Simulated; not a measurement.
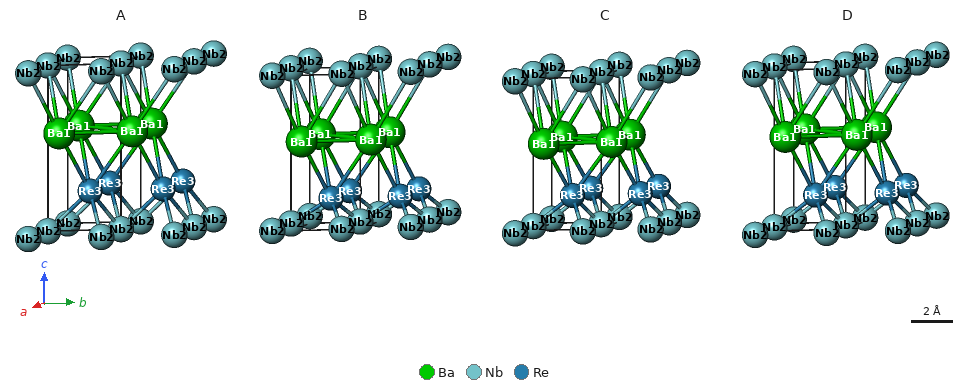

4 geometries from one relaxation of solid BaNbRe (a generated structure, set up in P3m1) (coarse preliminary run), in shuffled order. Style: ball-and-stick. Shown: the cell of the calculation, repeated 2 × 2 × 1 with one cell outlined, slightly off an axis.

Level of theory: DFT PBE, scalar-relativistic, plane waves, PAW. (plane-wave cutoff 420 eV; k-point mesh 6 × 6 × 2; occupations gaussian; smearing width 0.1 eV; no spin polarisation; cell and atoms relaxed; force threshold 0.04 eV/Å; at most 70 steps)

Question: Order the frames from highest to lowest energy.

Answer: A, D, B, C. They are steps 0, 1, 2, 6, at +2.349 eV per cell of the calculation, +0.535 eV per cell of the calculation, +0.495 eV per cell of the calculation relative to the last. Nb2 moves most relative to the cell: 0.23 Å along +c. By element the largest moves are Nb 0.23 Å, Ba 0.14 Å, Re 0.09 Å. Cell: a = b 3.697 → 3.431 Å (−7.2 %), c 8.152 → 7.480 Å (−8.2 %). Volume −21.0 %. Among the contacts that change: Nb2–Re3 2.952 → 2.521 Å, Ba1–Re3 3.677 → 3.342 Å, Ba1–Ba1 3.697 → 3.431 Å, Ba1–Nb2 3.780 → 3.787 Å. Bond angles that change, for instance: Ba1–Nb2–Re3 168.1° → 159.8°, Re3–Nb2–Re3 77.6° → 85.7°, Nb2–Re3–Nb2 77.6° → 85.7°. The space group stays P3m1 (No. 156). Over 5 accepted moves (6 points after the start) the energy falls by 2.349 eV per cell of the calculation. The largest force component goes from 4.3 to 0.0043 eV/Å. Pressure: −16.70 GPa at the start and 0.09 GPa at the end. The SCF was repeated once at an unchanged geometry on a basis and grid sized afresh for the cell, which shifted the energy by 3.0 meV per cell of the calculation at most.

Limits of the set-up: the k-point mesh is coarse for a cell with partly filled bands.

The PBE cell relaxation behind this (3 atoms in its input) needed 20 s on one thread of Arm Neoverse V2, with a peak memory of 0.39 GiB. The command was `dft run input.yaml --threads 1 --pin off --max-ram 2560MiB --backend cpu --events-out ev --progress --plain --runs-dir out`. The host was shared, and the program was a development build.
